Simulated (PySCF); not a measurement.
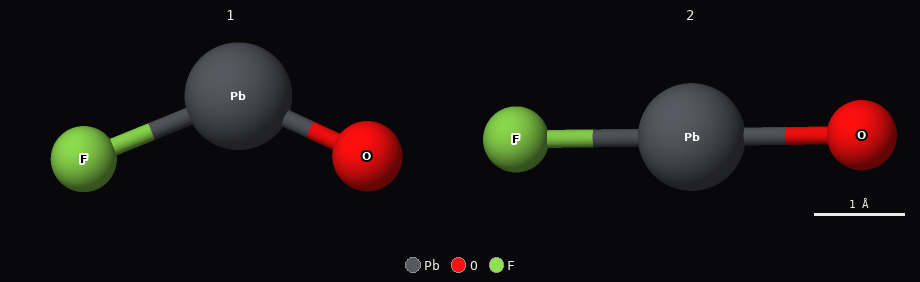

Two geometries of PbOF (charge +1), drawn at one scale. One is the start of a relaxation, the other its converged end. The picture is a ball-and-stick view, seen at a tilt.

Method: PySCF, RKS PBE0, Pb def2-SVP with ECP60, O def2-SVP, F def2-SVP; non-relativistic Hamiltonian with scalar-relativistic core potentials; density fitting. (symmetry kept (Cs))

**Which of the two is the end point?**

Structure 2 is the relaxed one. The atom that moves furthest after the best rigid fit is the Pb atom (0.47 Å). Largest moves by element: Pb 0.47 Å, O 0.45 Å, F 0.39 Å. Near-neighbour distances that change, for instance: O–Pb 1.613 → 1.902 Å, F–Pb 1.858 → 1.962 Å. Bond angles that change, for instance: O–Pb–F 131.8° → 179.8°. Over 10 geometry steps the energy falls by 70.4 kcal/mol. Largest force component: 18 eV/Å at the start, 0.0068 eV/Å at the end.

Run time: the PySCF run behind this (3 atoms in its input) took 7.4 s on 2 threads of Arm Neoverse V2. The host was shared with other jobs, which can slow a run.
